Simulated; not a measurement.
**Ga$_{2}$Sb$_{3}$: single-point calculation**

System: Ga$_{2}$Sb$_{3}$ (5 atoms in the cell).
Method: DFT PBE, scalar-relativistic, plane waves, PAW, no spin polarisation.

The structure was made by swapping elements on the sites of another compound; it need not be a known phase. It belongs to a series of runs on one base structure; here: tetradymite type (R-3m, No. 166). Figures and captions count atoms from 1; the log counts them from 0 in places.

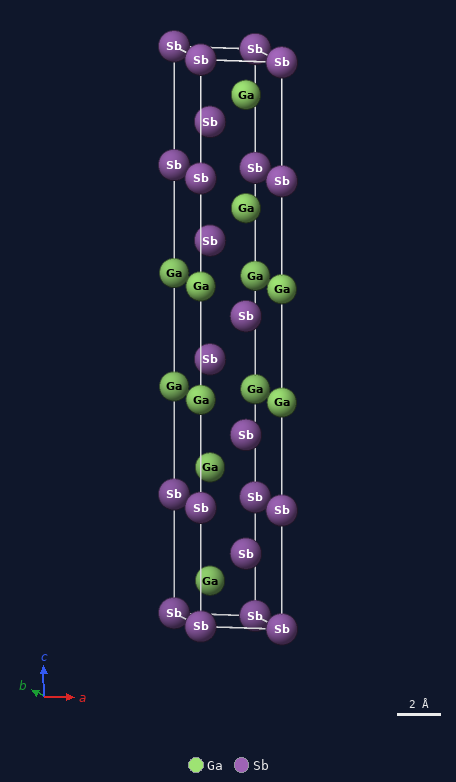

Figure 1. The structure (spheres-only view of the cell 3 times as large as that of the calculation, set on its symmetry axes, seen slightly off an axis).

Key numbers:

```tsv
quantity	value
outcome	converged
space group (tolerance 0.01 Å)	R-3m (166)
electrons treated	71
free energy	−27018.9880 eV
Fermi energy	10.381 eV
gap on the k-point mesh	none (metallic)
pressure	3.44 GPa
largest force (length of the vector)	0.531 eV/Å
hardware	1 thread of Intel Xeon @ 2.50GHz (Skylake/Cascade Lake), 64 GiB of memory available, shared host
wall time	12 s
peak memory	0.51 GiB
```

Input:
```yaml
crystal:
  lattice:
    - [1.957447167, 1.1301326488, 9.0737605451]
    - [-1.957447167, 1.1301326488, 9.0737605451]
    - [0.0, -2.2602652975, 9.0737605451]
  atoms:
    - { symbol: Ga, position: [0.4, 0.4, 0.4] }
    - { symbol: Ga, position: [0.6, 0.6, 0.6] }
    - { symbol: Sb, position: [0.0, 0.0, 0.0] }
    - { symbol: Sb, position: [0.2095, 0.2095, 0.2095] }
    - { symbol: Sb, position: [0.7905, 0.7905, 0.7905] }
basis:
  ecutwfc: 420
kpoints:
  mp_grid: { grid: [6, 6, 6] }
hamiltonian:
  xc: pbe
scf:
  occupations: { method: gaussian, width: 0.1 }
  lower_state_search: "off"
output:
  forces: true
  stress: true
  eigenvalues: true
```

Launch command:
```bash
dft run input.yaml --threads 1 --pin off --max-ram 2560MiB --backend cpu --events-out ev --progress --plain --runs-dir out
```

What the program printed:
```
basis.fft_grid_basis auto: the FFT boxes are laid along the combinations [[1, 0, -1], [0, 1, -1], [0, 0, 1]] of the cell's own vectors, 3.915, 3.915 and 9.351 Å long. The dense box has 27×27×64 points. Along the cell's own vectors, as sized, it would have 64×64×64, 5.62 times as many. Of the 12 symmetry operations that the crystal satisfies within crystal.symmetry.tolerance (time reversal apart; of a slab, those that keep its plane) the dense box along the cell's own vectors carries 12, and the one as laid loses 8 of those. basis.fft_grid_basis: typed keeps the cell's own vectors: state it where this run's energies or levels are differenced outside the engine with another run's, or held beside a run that keeps those vectors.
Engine: dft, x86_64-unknown-linux-gnu
Pseudopotentials: kind: paw
Pseudopotential: Ga, paw, valence charge 13, recommended cutoff 420 eV (normal), Ga.paw
Pseudopotential: Sb, paw, valence charge 15, recommended cutoff 420 eV (normal), Sb.paw
Functional definition: PBE
  parameter kappa = 0.804
  parameter beta = 0.06672455060314922
  exchange = pbe_x(kappa = kappa, mu = beta*pi^2/3)
  correlation = pbe_c(beta = beta)
Crystal: 5 atoms, lattice volume = 120.436 Å³
Basis set: ecut = 420 eV, 2395 PW (Γ), FFT grids on a1−a3, a2−a3, a3, exchange–correlation on 54×54×128 points (8 copies of the dense FFT grid, shifted against one another)
Bands: 43, of which v1, the nominal top of the filled ones, is band 36 counted from 1 (35 counted from 0)
Symmetry: 12 space group operations
Space group: R-3m (ITA 166), of the structure as read, at distance tolerance 4.9e-5 Å
k-points: 32 of 216
Non-local potential: Ga, projectors of the file, l = 0: 2, l = 1: 2, l = 2: 3, l = 3: 1
Non-local potential: Sb, projectors of the file, l = 0: 2, l = 1: 2, l = 2: 2, l = 3: 2
PAW form: soft (Blöchl's): semilocal exchange-correlation on the pseudo side does not see the compensation charge
PAW one-centre angular grid: Ga, 590 points (default); XC on 64 Gauss nodes
PAW one-centre angular grid: Sb, 590 points (default); XC on 64 Gauss nodes
Initial density: superposition of atomic densities (neutral atoms: chi_scale 0, normalization atom), corrected by the library's trained network
Initial wavefunctions: pseudopotential atomic-orbital guess
Functional: x = pbe(κ = 0.804, μ = 0.2195149727645171), c = pbe(β = 0.06672455060314922)
SCF iter   1: F=—  HF=-27018.992616 eV  |F-HF|=—  |Δ(HF+E_count)|=         —  Δρ=1.64e-3  dr2=7.69e-3  ethr=1.77e-3  ⟨swp⟩=6.5  Hψ=5323  notcnv=0
preconditioner: auto → Kerker (q_TF=auto, 2.498 Å⁻¹)  [metal: Δε(μ)=0.026 eV  Ē_g=13.054 eV  σ=0.100 eV  W_gap=0.15  n_scr=36 (ndim 8)  ℏωp=21.7 eV  f_vac=0.000  D(μ)=3.93/eV (n_scr^D=30)]
SCF iter   2: F=—  HF=-27018.988600 eV  |F-HF|=—  |Δ(HF+E_count)|=   4.02e-3  Δρ=1.20e-3  dr2=3.77e-3  ethr=1.08e-5  ⟨swp⟩=2.0  Hψ=2682  notcnv=0  defer=1
SCF iter   3: F=—  HF=-27018.988248 eV  |F-HF|=—  |Δ(HF+E_count)|=   3.52e-4  Δρ=6.65e-4  dr2=4.27e-4  ethr=5.31e-6  ⟨swp⟩=2.0  Hψ=2411  notcnv=0  defer=1
SCF iter   4: F=—  HF=-27018.988046 eV  |F-HF|=—  |Δ(HF+E_count)|=   2.02e-4  Δρ=3.23e-4  dr2=8.36e-5  ethr=6.01e-7  ⟨swp⟩=2.2  Hψ=2024  notcnv=0  defer=1
SCF iter   5: F=—  HF=-27018.988023 eV  |F-HF|=—  |Δ(HF+E_count)|=   2.29e-5  Δρ=2.27e-4  dr2=3.35e-5  ethr=1.18e-7  ⟨swp⟩=2.3  Hψ=2323  notcnv=0  defer=1
SCF iter   6: F=—  HF=-27018.988018 eV  |F-HF|=—  |Δ(HF+E_count)|=   4.35e-6  Δρ=4.27e-5  dr2=2.25e-6  ethr=4.71e-8  ⟨swp⟩=2.0  Hψ=2407  notcnv=0  defer=1
SCF iter   7: F=—  HF=-27018.988019 eV  |F-HF|=—  |Δ(HF+E_count)|=   1.53e-7  Δρ=2.00e-5  dr2=3.66e-7  ethr=3.17e-9  ⟨swp⟩=2.0  Hψ=1930  notcnv=0  defer=1
SCF iter   8: F=-27018.988019 eV  HF=-27018.988019 eV  |F-HF|=5.90e-9  |Δ(HF+E_count)|=   2.37e-8  Δρ=3.36e-6  dr2=1.70e-8  ethr=1.41e-10  ⟨swp⟩=9.8  Hψ=5824  notcnv=0
SCF 1 converged in 8 iterations: F = -27018.988019 eV  dr2 = 1.70e-8
  greatest PAW one-centre occupation: 0.996 electrons in one spin orbital (limit 2), on the Sb atom at site 4 (counted from 0), in its partial waves of l = 2
SCF converged after 8 iterations
Free energy (F): -27018.988019 eV
Harris-Foulkes:  -27018.988019 eV  (|F-HF|=5.90e-9)
Internal energy: -27018.967955 eV  (E = F + TS)
E sigma→0 (E₀):  -27018.977987 eV
Entropy (-TS):   -0.020064 eV (-4.013 meV/atom)
Fermi energy:    10.381319 eV
--- Per-component energies (eV) ---
  E_band       = -523.141902
  E_kinetic    = 853.217236
  E_local      = -8250.493094  (includes V_loc(G=0)·N_el)
  E_nonlocal   = 1932.982045
  E_hartree    = 3823.378209
  E_xc         = -554.899376
  E_vxc        = -406.466448  (∫ρ·V_xc dr)
  E_paw        = -17699.849150  (= ΣΔE_a)
  E_vpaw       = -2299.146007  (= ΣTr[D̂ρ^β])
  E_aug_tail   = -0.000231  (compensation charges beyond the density's cutoff)
  E_ewald      = -7123.303594
  E_smearing   = -0.020064  (= −TS)
  E_closure    = -0.000000  (closes the sum)
  Σ components = -27018.988019   (vs F -27018.988019, Δ=0.00e0)
--- Forces (eV/Å), atoms counted from 1 ---
  atom   1  Ga     0.00000000    -0.00000000    -0.25538977
  atom   2  Ga    -0.00000000     0.00000000     0.25538977
  atom   3  Sb    -0.00000000     0.00000000     0.00000000
  atom   4  Sb     0.00000000    -0.00000000    -0.53105686
  atom   5  Sb    -0.00000000     0.00000000     0.53105686
  max |Σ_I F_I| component: 2.22e-16 eV/Å
--- Stress (GPa, compression-positive) ---
        4.601225      -0.000000       0.000000
       -0.000000       4.601225      -0.000000
        0.000000      -0.000000       1.123103
  P = ⅓ Tr σ = 3.4419 GPa (34.419 kbar)
--- Band table (eV; the first three rows and the last of 32) ---
  k-point 0: bands = ["-18.4855", "-18.4855", "-18.4635", "-18.4515", "-18.4515", "-18.4429", "-18.4429", "-18.4419", "-18.4371", "-18.4371", "-18.4364", "-18.4200", "-18.4200", "-18.4164", "-18.4164", "-4.3450", "-4.3450", "-4.3362", "-4.3362", "-4.3033", "-4.3016", "-4.2966", "-4.2966", "-4.2930", "-4.2930", "-1.7541", "-0.0688", "0.0027", "5.5947", "5.8755", "10.9306", "10.9306", "11.2178", "11.2178", "11.9386", "11.9386", "12.3096", "12.7241", "13.7940", "13.7940", "14.4006", "14.4391", "15.4597"]
  k-point 1: bands = ["-18.4855", "-18.4853", "-18.4587", "-18.4522", "-18.4489", "-18.4454", "-18.4423", "-18.4390", "-18.4374", "-18.4363", "-18.4346", "-18.4214", "-18.4190", "-18.4171", "-18.4151", "-4.3619", "-4.3481", "-4.3410", "-4.3320", "-4.3023", "-4.2990", "-4.2977", "-4.2950", "-4.2938", "-4.2909", "-1.4056", "0.1157", "0.4766", "5.4100", "6.3021", "8.5951", "9.3161", "9.5306", "9.8973", "10.6856", "11.8871", "12.0410", "12.9046", "14.0621", "14.7841", "15.2474", "15.3016", "15.7349"]
  k-point 2: bands = ["-18.4856", "-18.4831", "-18.4546", "-18.4540", "-18.4519", "-18.4453", "-18.4393", "-18.4379", "-18.4336", "-18.4301", "-18.4295", "-18.4235", "-18.4188", "-18.4168", "-18.4134", "-4.3963", "-4.3730", "-4.3367", "-4.3263", "-4.3096", "-4.3055", "-4.2888", "-4.2877", "-4.2844", "-4.2829", "-0.3923", "0.8377", "1.4631", "4.2728", "6.1854", "6.4533", "7.7235", "8.1758", "9.0775", "9.4526", "10.5422", "11.1322", "11.9183", "13.3987", "14.1643", "14.4579", "14.8180", "16.1851"]
  k-point 31: bands = ["-18.4854", "-18.4854", "-18.4636", "-18.4516", "-18.4516", "-18.4439", "-18.4439", "-18.4415", "-18.4368", "-18.4359", "-18.4359", "-18.4203", "-18.4203", "-18.4162", "-18.4162", "-4.3452", "-4.3452", "-4.3360", "-4.3360", "-4.3024", "-4.3023", "-4.2966", "-4.2966", "-4.2929", "-4.2929", "-1.3861", "-1.2354", "1.3406", "3.5545", "9.1833", "9.3349", "10.9396", "10.9396", "11.3770", "11.3770", "11.6191", "11.6191", "13.6505", "13.8460", "14.6066", "14.6066", "14.9120", "15.1369"]
```

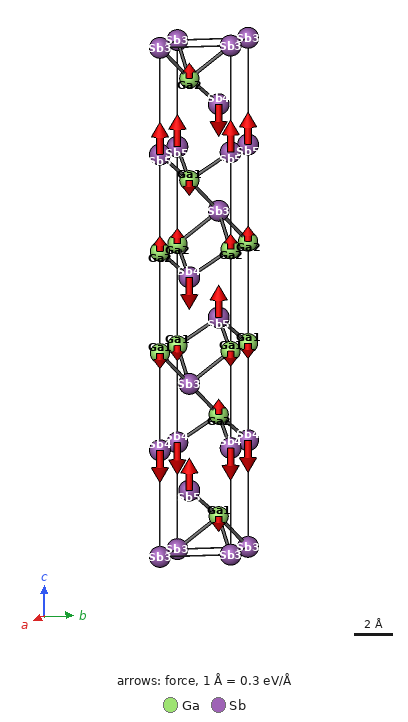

Figure 2. Forces on the atoms as red arrows (ball-and-stick view of the cell 3 times as large as that of the calculation, set on its symmetry axes, seen slightly off an axis; atoms are numbered from 1 in the order of the input). The largest act on Sb4, Sb5 (0.53 eV/Å); Ga1, Ga2 (0.26 eV/Å). The geometry is not a stationary point of this energy.
